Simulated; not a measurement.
**NaS5: from a guess to a relaxed structure**

Where does this trial cell of NaS5 go when cell and atoms are let free?

Computed with an electronic-structure code (DFT PBE, scalar-relativistic, plane waves, PAW, unless a step's input says otherwise).

## (1) The starting structure

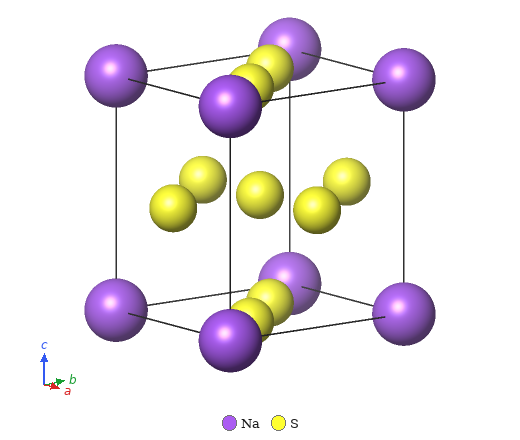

Start, viewed slightly off an axis; sodium purple, sulfur yellow. Atoms on the faces are drawn again on the opposite ones.

Coordinates:

```cif
data_structure
_symmetry_space_group_name_H-M 'P6/mmm'
_symmetry_Int_Tables_number 191
_cell_length_a 5.9557
_cell_length_b 5.9557
_cell_length_c 4.8462
_cell_angle_alpha 90.000
_cell_angle_beta 90.000
_cell_angle_gamma 120.000
_cell_volume 148.86
loop_
_atom_site_label
_atom_site_type_symbol
_atom_site_symmetry_multiplicity
_atom_site_Wyckoff_symbol
_atom_site_fract_x
_atom_site_fract_y
_atom_site_fract_z
_atom_site_occupancy
Na1 Na 1 a 0.00000 0.00000 0.00000 1
S1 S 2 c 0.33333 0.66667 0.00000 1
S2 S 3 g 0.50000 0.00000 0.50000 1
```

A structure generator made this guess: species swapped into a database cell of DyNi5 (P6/mmm, No. 191), with Na on the Dy sites and S on the Ni sites. Its size is a rough estimate.

## (2) A first look at the guess

input.yaml

```yaml
crystal:
  lattice:
    - [5.95568253, 0.0, 0.0]
    - [-2.97784126, 5.15777237, 0.0]
    - [0.0, 0.0, 4.84616852]
  atoms:
    - { symbol: Na, position: [0.0, 0.0, 0.0] }
    - { symbol: S, position: [0.33333333, 0.66666667, 0.0] }
    - { symbol: S, position: [0.66666667, 0.33333333, 0.0] }
    - { symbol: S, position: [0.5, 0.0, 0.5] }
    - { symbol: S, position: [0.5, 0.5, 0.5] }
    - { symbol: S, position: [0.0, 0.5, 0.5] }
basis:
  ecutwfc: 420
kpoints:
  mp_grid: { grid: [3, 3, 4] }
hamiltonian:
  xc: pbe
scf:
  occupations: { method: gaussian, width: 0.1 }
  lower_state_search: "off"
output:
  forces: true
  stress: true
  eigenvalues: true
```

Run with:

```
$ dft run input.yaml --threads 1 --pin off --max-ram 2048MiB --backend cpu --events-out ev --progress --plain --runs-dir out
```

The log of the run, cut to the lines that bear on the results:

```text
Warning: RAYON_NUM_THREADS=1 ignored (pool sized by the plan → 1); use --threads N
[...]
Pseudopotentials: kind: paw
Pseudopotential: Na, paw, valence charge 9, recommended cutoff 420 eV (normal), Na.paw
Pseudopotential: S, paw, valence charge 6, recommended cutoff 420 eV (normal), S.paw
Functional definition: PBE
[...]
Crystal: 6 atoms, lattice volume = 148.865 Å³
Basis set: ecut = 420 eV, 2885 PW (Γ), exchange–correlation on 80×80×72 points (8 copies of the dense FFT grid, shifted against one another)
Bands: 26, of which v1, the nominal top of the filled ones, is band 20 counted from 1 (19 counted from 0)
Symmetry: 24 space group operations
Space group: P6/mmm (ITA 191), of the structure as read, at distance tolerance 5.3e-5 Å
k-points: 9 of 36
[...]
SCF iter   1: F=—  HF=-5992.339189 eV  |F-HF|=—  |Δ(HF+E_count)|=         —  Δρ=5.82e-3  dr2=5.63e-2  ethr=1.77e-3  ⟨swp⟩=7.6  Hψ=1082  notcnv=0
[...]
SCF iter   6: F=-5992.324758 eV  HF=-5992.324758 eV  |F-HF|=2.49e-8  |Δ(HF+E_count)|=   2.50e-7  Δρ=5.63e-6  dr2=2.39e-8  ethr=2.56e-10  ⟨swp⟩=8.3  Hψ=1037  notcnv=0
[...]
SCF converged after 6 iterations
Free energy (F): -5992.324758 eV
[...]
E sigma→0 (E₀):  -5992.313763 eV
Entropy (-TS):   -0.021989 eV (-3.665 meV/atom)
Fermi energy:    3.408021 eV
[...]
--- Forces (eV/Å), atoms counted from 1 ---
  atom   1  Na     0.00000000     0.00000000     0.00000000
  atom   2  S     -0.00000000     0.00000000    -0.00000000
  atom   3  S      0.00000000    -0.00000000     0.00000000
  atom   4  S      0.00000000     0.00000000     0.00000000
  atom   5  S     -0.00000000     0.00000000     0.00000000
  atom   6  S     -0.00000000     0.00000000     0.00000000
[...]
--- Stress (GPa, compression-positive) ---
       -4.607907       0.000000       0.000000
        0.000000      -4.607907       0.000000
        0.000000       0.000000     -15.455989
  P = ⅓ Tr σ = -8.2239 GPa (-82.239 kbar)
--- Band table (eV; the first three rows and the last of 9) ---
  k-point 0: bands = ["-48.7493", "-20.6717", "-20.6434", "-20.6434", "-10.5324", "-8.0333", "-7.9137", "-7.9137", "-7.4437", "-1.4315", "-0.9113", "-0.0337", "-0.0337", "1.4332", "1.4332", "1.5575", "1.9812", "1.9812", "3.1594", "3.1594", "4.1931", "4.8994", "4.8994", "5.7527", "5.9198", [...]
[...]
```

It took 2.4 s on 1 thread of Arm Neoverse V1, shared host; peak memory 0.34 GiB.

Read-out: pressure -8.2 GPa, largest force 0.00 eV/Å, gap on this mesh none (metal). A guess like this is first relaxed loosely on the coarse mesh.

## (3) A loose first relaxation

Edit input.yaml of step 2 so:

```diff
@@ -25 +25,6 @@
   eigenvalues: true
+relax:
+  adjacent_minimum: "off"
+  f_tol: 0.04
+  max_steps: 70
+  cell: { stress_tol: 0.4 }
```

Run with:

```
$ dft run input.yaml --threads 1 --pin off --max-ram 2048MiB --backend cpu --events-out ev --progress --plain --runs-dir out
```

The log of the run:

```text
Warning: RAYON_NUM_THREADS=1 ignored (pool sized by the plan → 1); use --threads N
Engine: dft, aarch64-unknown-linux-gnu
[... 4 set-up lines as earlier in the session ...]
  parameter kappa = 0.804
  parameter beta = 0.06672455060314922
  exchange = pbe_x(kappa = kappa, mu = beta*pi^2/3)
  correlation = pbe_c(beta = beta)
Crystal: 6 atoms, lattice volume = 148.865 Å³
Basis set: ecut = 420 eV, 2885 PW (Γ), exchange–correlation on 80×80×72 points (8 copies of the dense FFT grid, shifted against one another)
Bands: 26, of which v1, the nominal top of the filled ones, is band 20 counted from 1 (19 counted from 0)
[... 2 set-up lines as earlier in the session ...]
k-points: 9 of 36
Non-local potential: Na, projectors of the file, l = 0: 3, l = 1: 2, l = 2: 1
Non-local potential: S, projectors of the file, l = 0: 2, l = 1: 2, l = 2: 2
PAW form: soft (Blöchl's): semilocal exchange-correlation on the pseudo side does not see the compensation charge
PAW one-centre angular grid: Na, 110 points (default); XC on 64 Gauss nodes
PAW one-centre angular grid: S, 110 points (default); XC on 64 Gauss nodes
Initial density: superposition of atomic densities (neutral atoms: chi_scale 0, normalization atom), corrected by the library's trained network
Initial wavefunctions: pseudopotential atomic-orbital guess
Functional: x = pbe(κ = 0.804, μ = 0.2195149727645171), c = pbe(β = 0.06672455060314922)
SCF iter   1: F=—  HF=-5992.339190 eV  |F-HF|=—  |Δ(HF+E_count)|=         —  Δρ=5.82e-3  dr2=5.63e-2  ethr=1.77e-3  ⟨swp⟩=7.6  Hψ=1082  notcnv=0
preconditioner: auto → LDOS  [insulator: Δε(μ)=0.147 eV  Ē_g=7.494 eV  σ=0.100 eV  W_gap=0.60  n_scr=26 (ndim 8)  ℏωp=16.9 eV  f_vac=0.057  D(μ)=3.51/eV (n_scr^D=20)  ε∞_Penn≈6.1  β→1.0]
SCF iter   2: F=—  HF=-5992.328964 eV  |F-HF|=—  |Δ(HF+E_count)|=   1.02e-2  Δρ=3.48e-3  dr2=2.22e-2  ethr=1.44e-4  ⟨swp⟩=2.1  Hψ=472  notcnv=0  defer=10
SCF iter   3: F=—  HF=-5992.324669 eV  |F-HF|=—  |Δ(HF+E_count)|=   4.30e-3  Δρ=2.57e-4  dr2=8.23e-5  ethr=5.69e-5  ⟨swp⟩=2.0  Hψ=360  notcnv=0  defer=10
SCF iter   4: F=—  HF=-5992.324759 eV  |F-HF|=—  |Δ(HF+E_count)|=   9.00e-5  Δρ=1.12e-4  dr2=2.46e-5  ethr=2.11e-7  ⟨swp⟩=2.0  Hψ=396  notcnv=0  defer=10
SCF iter   5: F=—  HF=-5992.324757 eV  |F-HF|=—  |Δ(HF+E_count)|=   1.31e-6  Δρ=1.62e-5  dr2=5.77e-7  ethr=6.31e-8  ⟨swp⟩=2.3  Hψ=306  notcnv=0  defer=10
SCF iter   6: F=-5992.324758 eV  HF=-5992.324758 eV  |F-HF|=2.53e-8  |Δ(HF+E_count)|=   2.48e-7  Δρ=5.67e-6  dr2=2.43e-8  ethr=2.56e-10  ⟨swp⟩=8.3  Hψ=1037  notcnv=0
SCF 1 converged in 6 iterations: F = -5992.324758 eV  dr2 = 2.43e-8
relax step   1: F+E_penalty+E_count = -5992.32475763 eV  Δ(F+E_penalty+E_count) = +0.000e0 eV  max|allowed force component| = 1.156e-17 eV/Å  Δτ_max = 0.0000 Å  P = -8.224 GPa  Ω = 148.865 Å³  (6 SCF iters, dr2 threshold 1.00e-7 eV, accepted)
Crystal: 6 atoms, lattice volume = 138.251 Å³
Basis set: ecut = 420 eV, 2715 PW (Γ), exchange–correlation on 80×80×72 points (8 copies of the dense FFT grid, shifted against one another)
Initial density: handed on by an earlier stage of this run
Initial wavefunctions: those handed on with the density
iter 1 solved again at ethr=4.07e-5 eV; its pass at ethr=3.10e-3 eV (dr2=1.59e-2 eV) is discarded
SCF iter   1: F=—  HF=-5993.099431 eV  |F-HF|=—  |Δ(HF+E_count)|=         —  Δρ=2.99e-3  dr2=1.50e-2  ethr=4.07e-5  ⟨swp⟩=2.3  Hψ=1365  notcnv=0
preconditioner: auto → LDOS  [insulator: Δε(μ)=0.100 eV  Ē_g=7.821 eV  σ=0.100 eV  W_gap=0.52  n_scr=26 (ndim 8)  ℏωp=17.6 eV  f_vac=0.040  D(μ)=3.81/eV (n_scr^D=26)  ε∞_Penn≈6.1  β→1.0]
SCF iter   2: F=—  HF=-5993.095912 eV  |F-HF|=—  |Δ(HF+E_count)|=   3.52e-3  Δρ=1.69e-3  dr2=2.61e-3  ethr=3.84e-5  ⟨swp⟩=2.0  Hψ=466  notcnv=0
SCF iter   3: F=—  HF=-5993.094832 eV  |F-HF|=—  |Δ(HF+E_count)|=   1.08e-3  Δρ=2.87e-4  dr2=7.28e-5  ethr=6.69e-6  ⟨swp⟩=2.8  Hψ=376  notcnv=0
SCF iter   4: F=—  HF=-5993.094698 eV  |F-HF|=—  |Δ(HF+E_count)|=   1.34e-4  Δρ=5.83e-5  dr2=4.41e-6  ethr=1.87e-7  ⟨swp⟩=2.0  Hψ=314  notcnv=0
SCF iter   5: F=-5993.094700 eV  HF=-5993.094700 eV  |F-HF|=1.10e-7  |Δ(HF+E_count)|=   1.65e-6  Δρ=1.38e-5  dr2=1.78e-7  ethr=1.54e-9  ⟨swp⟩=6.3  Hψ=1085  notcnv=0
SCF 2 converged in 5 iterations: F = -5993.094700 eV  dr2 = 1.78e-7
relax step   2: F+E_penalty+E_count = -5993.09469987 eV  Δ(F+E_penalty+E_count) = -7.699e-1 eV  max|allowed force component| = 4.934e-17 eV/Å  Δτ_max = 0.0000 Å  P = -7.048 GPa  Ω = 138.251 Å³  energy of the carried Pulay correction = +2.632e-4 eV  (5 SCF iters, dr2 threshold 6.00e-7 eV, accepted)
Crystal: 6 atoms, lattice volume = 129.226 Å³
Basis set: ecut = 420 eV, 2523 PW (Γ), exchange–correlation on 80×80×72 points (8 copies of the dense FFT grid, shifted against one another)
iter 1 solved again at ethr=5.85e-5 eV; its pass at ethr=3.10e-3 eV (dr2=2.28e-2 eV) is discarded
SCF iter   1: F=—  HF=-5993.728030 eV  |F-HF|=—  |Δ(HF+E_count)|=         —  Δρ=3.74e-3  dr2=2.27e-2  ethr=5.85e-5  ⟨swp⟩=1.9  Hψ=1265  notcnv=0
preconditioner: auto → LDOS  [metal: Δε(μ)=0.095 eV  Ē_g=8.178 eV  σ=0.100 eV  W_gap=0.49  n_scr=26 (ndim 8)  ℏωp=18.2 eV  f_vac=0.032  D(μ)=3.72/eV (n_scr^D=26)  β→1.0]
SCF iter   2: F=—  HF=-5993.724023 eV  |F-HF|=—  |Δ(HF+E_count)|=   4.01e-3  Δρ=2.06e-3  dr2=4.80e-3  ethr=5.81e-5  ⟨swp⟩=2.0  Hψ=465  notcnv=0
SCF iter   3: F=—  HF=-5993.722580 eV  |F-HF|=—  |Δ(HF+E_count)|=   1.44e-3  Δρ=3.01e-4  dr2=1.49e-4  ethr=1.23e-5  ⟨swp⟩=2.6  Hψ=404  notcnv=0
SCF iter   4: F=—  HF=-5993.722460 eV  |F-HF|=—  |Δ(HF+E_count)|=   1.21e-4  Δρ=8.84e-5  dr2=1.39e-5  ethr=3.83e-7  ⟨swp⟩=2.6  Hψ=362  notcnv=0
SCF iter   5: F=—  HF=-5993.722460 eV  |F-HF|=—  |Δ(HF+E_count)|=   1.84e-7  Δρ=3.34e-5  dr2=7.18e-7  ethr=3.55e-8  ⟨swp⟩=2.2  Hψ=380  notcnv=0
SCF iter   6: F=-5993.722460 eV  HF=-5993.722460 eV  |F-HF|=4.27e-8  |Δ(HF+E_count)|=   1.48e-7  Δρ=5.33e-6  dr2=6.57e-8  ethr=1.54e-9  ⟨swp⟩=5.0  Hψ=910  notcnv=0
SCF 3 converged in 6 iterations: F = -5993.722460 eV  dr2 = 6.57e-8
relax step   3: F+E_penalty+E_count = -5993.72245956 eV  Δ(F+E_penalty+E_count) = -6.278e-1 eV  max|allowed force component| = 8.327e-17 eV/Å  Δτ_max = 0.0000 Å  P = -5.394 GPa  Ω = 129.226 Å³  energy of the carried Pulay correction = +5.051e-4 eV  (6 SCF iters, dr2 threshold 6.00e-7 eV, accepted)
[... 11 lines left out ...]
relax step   4: F+E_penalty+E_count = -5994.20408061 eV  Δ(F+E_penalty+E_count) = -4.816e-1 eV  max|allowed force component| = 7.401e-17 eV/Å  Δτ_max = 0.0000 Å  P = -2.868 GPa  Ω = 121.707 Å³  energy of the carried Pulay correction = +7.222e-4 eV  (6 SCF iters, dr2 threshold 6.00e-7 eV, accepted)
[... 12 lines left out ...]
relax step   5: F+E_penalty+E_count = -5994.44991098 eV  Δ(F+E_penalty+E_count) = -2.458e-1 eV  max|allowed force component| = 2.776e-17 eV/Å  Δτ_max = 0.0000 Å  P = +0.417 GPa  Ω = 116.266 Å³  energy of the carried Pulay correction = +8.938e-4 eV  (7 SCF iters, dr2 threshold 6.00e-7 eV, accepted)
[... 10 lines left out ...]
relax step   6: F+E_penalty+E_count = -5994.46925244 eV  Δ(F+E_penalty+E_count) = -1.934e-2 eV  max|allowed force component| = 1.056e-16 eV/Å  Δτ_max = 0.0000 Å  P = +1.388 GPa  Ω = 117.001 Å³  energy of the carried Pulay correction = +8.885e-4 eV  (5 SCF iters, dr2 threshold 6.00e-7 eV, accepted)
[... 10 lines left out ...]
relax step   7: F+E_penalty+E_count = -5994.48144846 eV  Δ(F+E_penalty+E_count) = -1.220e-2 eV  max|allowed force component| = 4.934e-17 eV/Å  Δτ_max = 0.0000 Å  P = +0.208 GPa  Ω = 118.946 Å³  energy of the carried Pulay correction = +8.328e-4 eV  (5 SCF iters, dr2 threshold 6.00e-7 eV, accepted)
Basis set: ecut = 420 eV, 2335 PW (Γ), exchange–correlation on 90×90×54 points (8 copies of the dense FFT grid, shifted against one another)
Initial wavefunctions: pseudopotential atomic-orbital guess (no wavefunctions were taken with the density)
iter 1 solved again at ethr=5.17e-8 eV; its pass at ethr=3.10e-3 eV (dr2=2.02e-5 eV) is discarded
SCF iter   1: F=—  HF=-5994.480522 eV  |F-HF|=—  |Δ(HF+E_count)|=         —  Δρ=1.17e-4  dr2=2.20e-6  ethr=5.17e-8  ⟨swp⟩=3.0  Hψ=1753  notcnv=0
preconditioner: auto → Resta (q_TF=auto, 2.266 Å⁻¹)  ε∞=5.6  [insulator: Δε(μ)=0.228 eV  Ē_g=8.871 eV  σ=0.100 eV  W_gap=0.83  n_scr=26 (ndim 8)  ℏωp=19.0 eV  f_vac=0.023  D(μ)=0.57/eV (n_scr^D=0)  ε∞_Penn≈5.6]
SCF iter   2: F=—  HF=-5994.480491 eV  |F-HF|=—  |Δ(HF+E_count)|=   3.16e-5  Δρ=5.67e-5  dr2=5.45e-7  ethr=5.64e-9  ⟨swp⟩=2.0  Hψ=280  notcnv=0
SCF iter   3: F=—  HF=-5994.480496 eV  |F-HF|=—  |Δ(HF+E_count)|=   4.96e-6  Δρ=1.26e-5  dr2=8.25e-8  ethr=1.40e-9  ⟨swp⟩=2.2  Hψ=381  notcnv=0
SCF iter   4: F=—  HF=-5994.480496 eV  |F-HF|=—  |Δ(HF+E_count)|=   2.06e-7  Δρ=2.69e-6  dr2=1.77e-8  ethr=2.11e-10  ⟨swp⟩=2.4  Hψ=354  notcnv=0
SCF iter   5: F=—  HF=-5994.480496 eV  |F-HF|=—  |Δ(HF+E_count)|=   7.67e-9  Δρ=1.49e-6  dr2=4.81e-9  ethr=9.85e-12  ⟨swp⟩=4.3  Hψ=766  notcnv=0
SCF iter   6: F=-5994.480496 eV  HF=-5994.480496 eV  |F-HF|=2.55e-11  |Δ(HF+E_count)|=   2.76e-9  Δρ=1.54e-7  dr2=3.75e-11  ethr=9.85e-12  ⟨swp⟩=4.7  Hψ=762  notcnv=0
SCF 8 converged in 6 iterations: F = -5994.480496 eV  dr2 = 3.75e-11
relax step   8: F+E_penalty+E_count = -5994.48049591 eV  Δ(F+E_penalty+E_count) = +9.525e-4 eV  max|allowed force component| = 5.320e-17 eV/Å  Δτ_max = 0.0000 Å  P = +0.210 GPa  Ω = 118.946 Å³  stress off target by 3.80e-1 GPa  SCF on the basis re-selected at this cell (its energy is not comparable with the rows above)  (6 SCF iters)
basis re-selected at this cell: Δ(F+E_penalty+E_count) = +9.525e-4 eV, ΔP = +0.002 GPa vs the last step (what re-selecting the basis moved, of the pressure what is left beyond the Pulay correction that the steps carried, after the strain that the cell walked since its last selection, with what the two solves' SCF thresholds leave and, on support functions, any second-order correction that the steps lacked; it is no measure of the basis error at this ecutwfc). The dense FFT grid was sized anew with the basis: this SCF ran on 45×45×27 points, the steps before it on 40×40×36, so part of this shift can come from that change (see relax.cell in the input reference). This SCF's stress stands 3.80e-1 GPa from its target on what of the cell is left free (relax.cell.stress_tol is 4.00e-1 GPa) and its largest allowed force component is 5.32e-17 eV/Å (relax.f_tol is 4.00e-2 eV/Å): within both
SCF converged after 6 iterations
Free energy (F): -5994.480496 eV
Harris-Foulkes:  -5994.480496 eV  (|F-HF|=2.55e-11)
Internal energy: -5994.477665 eV  (E = F + TS)
E sigma→0 (E₀):  -5994.479080 eV
Entropy (-TS):   -0.002831 eV (-0.472 meV/atom)
Fermi energy:    6.262694 eV
--- Per-component energies (eV) ---
  E_band       = -207.198493
  E_kinetic    = 643.688401
  E_local      = -1793.582066  (includes V_loc(G=0)·N_el)
  E_nonlocal   = 261.725664
  E_hartree    = 613.763698
  E_xc         = -520.455094
  E_vxc        = -482.113946  (∫ρ·V_xc dr)
  E_paw        = -3263.778585  (= ΣΔE_a)
  E_vpaw       = -64.443782  (= ΣTr[D̂ρ^β])
  E_aug_tail   = -0.000027  (compensation charges beyond the density's cutoff)
  E_ewald      = -1935.839657
  E_smearing   = -0.002831  (= −TS)
  E_closure    = 0.000000  (closes the sum)
  Σ components = -5994.480496   (vs F -5994.480496, Δ=0.00e0)
--- Forces (eV/Å), atoms counted from 1 ---
  atom   1  Na    -0.00000000     0.00000000     0.00000000
  atom   2  S     -0.00000000     0.00000000    -0.00000000
  atom   3  S      0.00000000    -0.00000000     0.00000000
  atom   4  S     -0.00000000    -0.00000000     0.00000000
  atom   5  S      0.00000000     0.00000000     0.00000000
  atom   6  S      0.00000000     0.00000000     0.00000000
  max |Σ_I F_I| component: 1.39e-17 eV/Å
--- Stress (GPa, compression-positive) ---
        0.124472      -0.000000       0.000000
        0.000000       0.124472       0.000000
        0.000000       0.000000       0.380426
  P = ⅓ Tr σ = 0.2098 GPa (2.098 kbar)
--- Band table (eV; the first three rows and the last of 9) ---
  k-point 0: bands = ["-46.7123", "-18.6252", "-18.6113", "-18.6113", "-9.9083", "-7.0965", "-6.1873", "-6.1873", "-3.2456", "0.3323", "0.9945", "0.9945", "2.9731", "3.2735", "4.2616", "4.2616", "4.3735", "4.3735", "5.1935", "5.1935", "6.3355", "7.2232", "8.2772", "8.2772", "10.1327", "11.3905"]
  k-point 1: bands = ["-46.7121", "-18.6316", "-18.6107", "-18.6107", "-9.3673", "-6.7571", "-5.9360", "-5.9360", "-5.2838", "-0.2711", "1.3884", "1.3884", "1.4832", "1.4832", "2.5878", "4.9460", "4.9460", "6.4287", "6.9238", "6.9238", "7.3174", "7.5792", "7.5792", "8.1114", "8.5070", "12.1617"]
  k-point 2: bands = ["-46.7119", "-18.6380", "-18.6100", "-18.6100", "-7.9808", "-7.5367", "-6.3081", "-5.6344", "-5.6344", "-1.7706", "0.1295", "0.1295", "2.4321", "2.4321", "3.7755", "3.7755", "5.5770", "5.7128", "6.5265", "6.5749", "6.5749", "9.2420", "9.2420", "10.0001", "10.0925", "10.9219"]
  k-point 8: bands = ["-46.7119", "-18.6379", "-18.6101", "-18.6101", "-7.1057", "-7.1057", "-6.9961", "-6.9961", "-5.6916", "-0.0652", "0.9103", "0.9103", "1.7031", "1.7031", "3.1412", "4.4537", "4.7551", "4.7551", "5.1052", "7.6857", "7.7603", "7.7603", "8.8696", "8.8696", "11.0276", "12.0440"]
--- Relaxed structure (7 steps of the walk, 7 accepted, 1 SCFs on fresh bases) ---
  F+E_penalty+E_count = -5994.48049591 eV   max|allowed force component| = 5.320e-17 eV/Å   (the final SCF, on the basis selected at the relaxed cell)
  cell:  # Å, volume = 118.9463 Å³
    - [5.993580313288146, -2.905120603830058e-9, 1.0933512398440759e-26]
    - [-2.9967901541281647, 5.1905928123823895, -1.9534960723382745e-17]
    - [-9.392336667109438e-34, -1.8354767310191497e-17, 3.8233806274865327]
  atoms:
    - { symbol: Na, position: [1.0009942421112636e-35, -4.678887718495686e-35, 6.899529725128676e-38] }
    - { symbol: S, position: [0.33333333333333337, 0.6666666666666666, 3.851859888774472e-34] }
    - { symbol: S, position: [0.6666666666666667, 0.33333333333333326, -5.7777898331617076e-34] }
    - { symbol: S, position: [0.5, 6.178735283069488e-26, 0.5] }
    - { symbol: S, position: [0.5, 0.5, 0.5] }
    - { symbol: S, position: [-2.687153558574387e-17, 0.5, 0.5] }
```

It took 19 s on 1 thread of Arm Neoverse V1, shared host; peak memory 0.36 GiB.

Relaxation path:

| step | energy from step 1 (eV/cell) | largest force component (eV/Å) | pressure (GPa) | volume (Å³) |
| --- | --- | --- | --- | --- |
| 1 | 0.0000 | 0.0000 | -8.22 | 148.86 |
| 2 | -0.7699 | 0.0000 | -7.05 | 138.25 |
| 3 | -1.3977 | 0.0000 | -5.39 | 129.23 |
| 4 | -1.8793 | 0.0000 | -2.87 | 121.71 |
| 5 | -2.1252 | 0.0000 | 0.42 | 116.27 |
| 6 | -2.1445 | 0.0000 | 1.39 | 117.00 |
| 7 | -2.1567 | 0.0000 | 0.21 | 118.95 |
| 8 | -2.1557 | 0.0000 | 0.21 | 118.95 |

Step 1 is the start. Step 8 repeats the geometry before it on a plane-wave basis chosen anew for that cell, so its energy need not be comparable with the rows above.

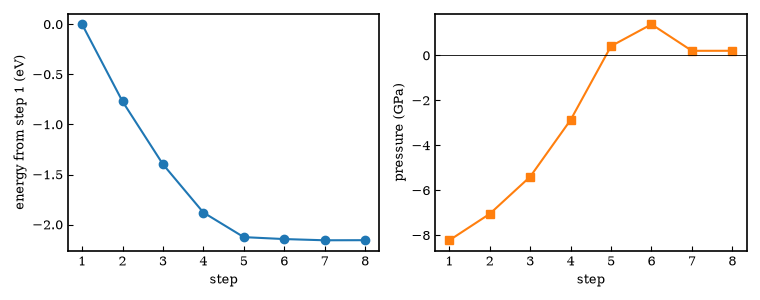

Energy and pressure along the relaxation.

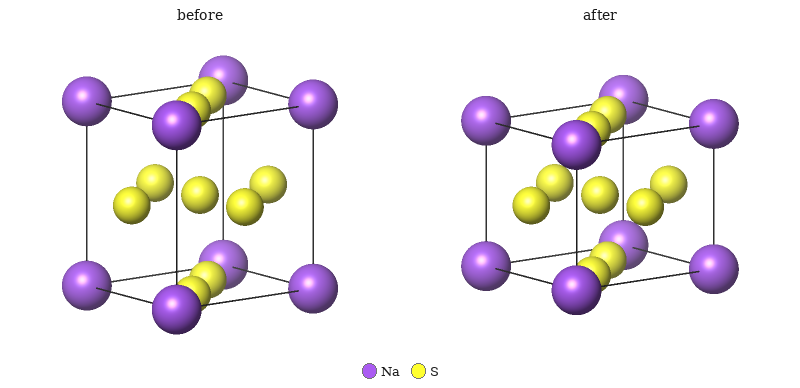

The structure before (left) and after (right) the relaxation, drawn at the same scale.

|  | before | after | change |
| --- | --- | --- | --- |
| a (Å) | 5.956 | 5.994 | +0.6 % |
| b (Å) | 5.956 | 5.994 | +0.6 % |
| c (Å) | 4.846 | 3.823 | -21.1 % |
| volume (Å³/atom) | 24.81 | 19.82 | -20.1 % |
| shortest distance (Å) | 2.971 | 2.578 | -13.2 % |
| space group (0.01 Å) | P6/mmm | P6/mmm | same |

The run keeps the 24 symmetry operations of the start, so it could not have lowered the symmetry.

[end of part 1 of 2]
